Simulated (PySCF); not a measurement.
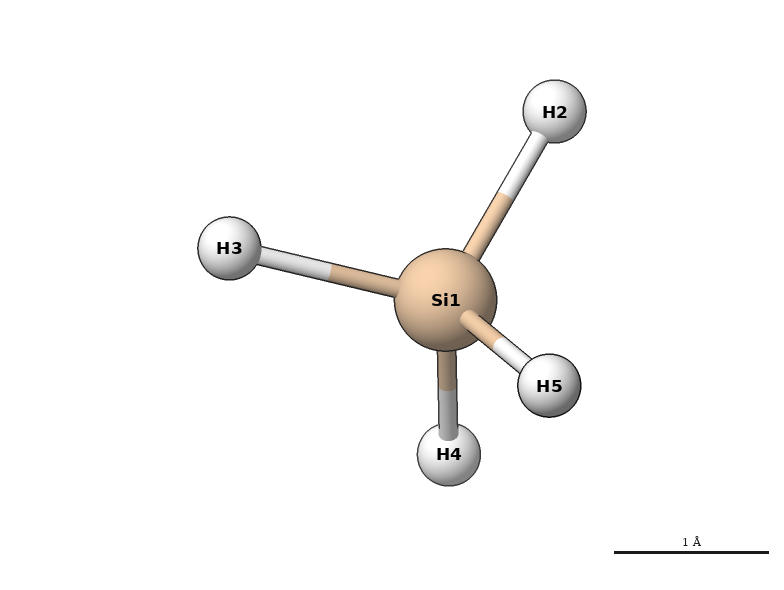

Numbered structure. The computed structure is the end point of a PBE0-D4/def2-TZVP optimisation. No frequency run is at hand to confirm it as a minimum.

**What is the geometry at Si1?**

Si1 has 4 neighbours (H2 at 1.48, H3 at 1.48, H4 at 1.48, H5 at 1.48 Å); the arrangement is tetrahedral.

The PBE0-D4/def2-TZVP relaxation behind this (5 atoms in its input) took 3.3 s of wall time on 4 threads of Arm Neoverse V2. The host was shared, so the time is rough.
